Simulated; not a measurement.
# Rb2Sr: a trial structure relaxed

Aim: relax Rb2Sr from this start, cubic Laves (C15) type (Fd-3m, No. 227), and see where it ends.

Program: an electronic-structure code. Level of theory: DFT PBE, scalar-relativistic, plane waves, PAW. These are calculated values, not measurements.

## Step 1: The system as given

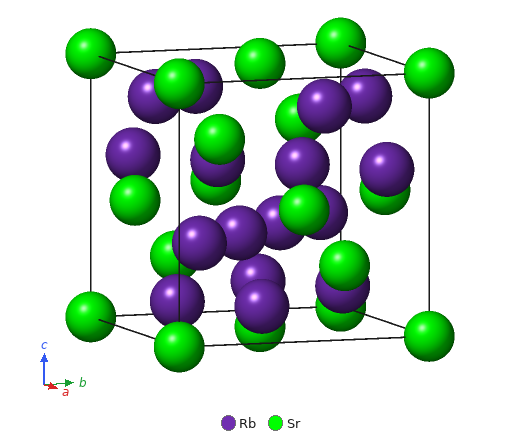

Start, viewed slightly off an axis; rubidium purple, strontium green. Atoms on the faces are drawn again on the opposite ones. The cell drawn here is the conventional one.

Structure file:

```xyz
6
Lattice="0.0000 4.8724 4.8724 4.8724 0.0000 4.8724 4.8724 4.8724 0.0000" Properties=species:S:1:pos:R:3 pbc="T T T"
Rb    6.0904    6.0904    6.0904
Rb    6.0904    3.6543    3.6543
Rb    3.6543    3.6543    6.0904
Rb    3.6543    6.0904    3.6543
Sr    0.0000    0.0000    0.0000
Sr    2.4362    2.4362    2.4362
```

This is candidate A: cubic Laves (C15) type (Fd-3m, No. 227).

## Step 2: Probe: one point at the start (candidate A)

Input file input.yaml:

```yaml
crystal:
  lattice:
    - [0.0, 4.872354626, 4.872354626]
    - [4.872354626, 0.0, 4.872354626]
    - [4.872354626, 4.872354626, 0.0]
  atoms:
    - { symbol: Rb, position: [0.625, 0.625, 0.625] }
    - { symbol: Rb, position: [0.125, 0.625, 0.625] }
    - { symbol: Rb, position: [0.625, 0.625, 0.125] }
    - { symbol: Rb, position: [0.625, 0.125, 0.625] }
    - { symbol: Sr, position: [0.0, 0.0, 0.0] }
    - { symbol: Sr, position: [0.25, 0.25, 0.25] }
basis:
  ecutwfc: 420
kpoints:
  mp_grid: { grid: [4, 4, 4] }
hamiltonian:
  xc: pbe
scf:
  occupations: { method: gaussian, width: 0.1 }
  lower_state_search: "off"
output:
  forces: true
  stress: true
  eigenvalues: true
```

Command:

```bash
$ dft run input.yaml --threads 1 --pin off --max-ram 2560MiB --backend cpu --events-out ev --progress --plain --runs-dir out
```

Standard output (excerpt; [...] marks lines left out):

```text
[...]
SCF converged after 6 iterations
Free energy (F): -20152.895513 eV
[...]
E sigma→0 (E₀):  -20152.876134 eV
Entropy (-TS):   -0.038757 eV (-6.460 meV/atom)
Fermi energy:    7.748343 eV
[...]
--- Forces (eV/Å), atoms counted from 1 ---
  atom   1  Rb     0.00000000    -0.00000000    -0.00000000
  atom   2  Rb     0.00000000     0.00000000     0.00000000
  atom   3  Rb     0.00000000    -0.00000000     0.00000000
  atom   4  Rb    -0.00000000     0.00000000    -0.00000000
  atom   5  Sr     0.00000000     0.00000000    -0.00000000
  atom   6  Sr     0.00000000     0.00000000     0.00000000
[...]
--- Stress (GPa, compression-positive) ---
        9.032912       0.000000       0.000000
        0.000000       9.032912      -0.000000
       -0.000000       0.000000       9.032912
  P = ⅓ Tr σ = 9.0329 GPa (90.329 kbar)
--- Band table (eV; the first three rows and the last of 8) ---
[...]
```

It took 6.9 s on 1 thread of AMD EPYC 7R43 (Zen 3), shared host; peak memory 0.48 GiB.

Read-out: pressure 9.0 GPa, largest force 0.00 eV/Å, gap on this mesh none (metal). Stress or forces are large, so a loose relaxation on a coarse mesh comes first.

(Part 1 of 4 ends here.)
